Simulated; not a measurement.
**Single-point calculation of SiNHClF2**

SiNHClF2, multiplicity 2, SMILES [NH][Si](F)(F)Cl, computed with SVWN5/cc-pVDZ, UKS.

The geometry comes from this level: PBE0-D4/def2-TZVP.

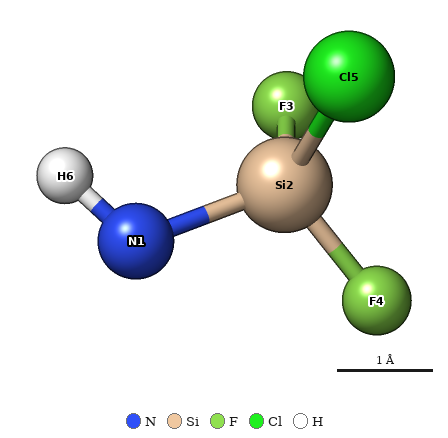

The structure (ball-and-stick view, seen at a tilt; atoms are numbered from 1 in the order of the input). Bond lengths as drawn: Cl–Si 2.02 Å, F–Si 1.57 to 1.58 Å, H–N 1.02 Å and N–Si 1.72 Å.

Key numbers:

- outcome: converged
- total energy: −1000.500499 hartree
- basis functions: 83
- ⟨S²⟩: 0.752
- SCF solution under orbital rotations: stable
- HOMO (either spin): −7.20 eV
- LUMO (either spin): −6.19 eV
- hardware: 1 thread of Arm Neoverse V2, 24 GiB of memory available, shared host
- wall time: 5.4 s
- peak memory: 0.23 GiB

Input:
```yaml
crystal:
  periodic: [false, false, false]
  atoms:
    - {symbol: N, position_ang: [0.109700, 0.566300, 1.248600]}
    - {symbol: Si, position_ang: [0.180200, -0.228500, -0.277000]}
    - {symbol: F, position_ang: [-0.800000, -1.460700, -0.382700]}
    - {symbol: F, position_ang: [1.631800, -0.788700, -0.495900]}
    - {symbol: Cl, position_ang: [-0.242400, 1.107700, -1.728900]}
    - {symbol: H, position_ang: [-0.837300, 0.739800, 1.589700]}
basis:
  gaussian: {orbitals: cc-pVDZ}
magnetization: {spin_polarized: true, initial_magnetization: 1}
hamiltonian: {xc: {name: SVWN5}}
accuracy: high
output: {orbitals: {seedname: orbitals}}
```

Command:
```bash
dft run run.yaml --threads 1 --pin off --max-ram 2610MiB --events-out events.jsonl --progress --plain --runs-dir runs
```

The program's output:
```
Functional definition: SVWN5
  name "SVWN5"
  exchange = slater_x
  correlation = vwn5_c
1814 factors; integrals over basis functions are off by at most 3.3e-9 eV
mean field evaluation 1: about -27207.6153 eV, gradient 5.8e1 eV
mean field evaluation 2: about -27076.6810 eV, gradient 1.3e2 eV
mean field evaluation 4: about -27222.1805 eV, gradient 2.8e1 eV
mean field evaluation 8: about -27225.0076 eV, gradient 3.8e-1 eV
mean field evaluation 16: about -27225.0055 eV, gradient 8.5e-5 eV
mean field evaluation 32: about -27224.1738 eV, gradient 2.4e0 eV
mean field -27225.00551353 eV, -1000.5004988506 hartree, gradient 8.2e-8 eV, S^2 0.752227; 3 other end points of the search recorded, 0 dependent functions left out
reference -27225.00551647 eV, -1000.5004989587 hartree; 29, 28 occupied and 54, 55 virtual orbitals, 1814 factors
Total energy: -27225.00551647 eV, -1000.5004989587 hartree
```
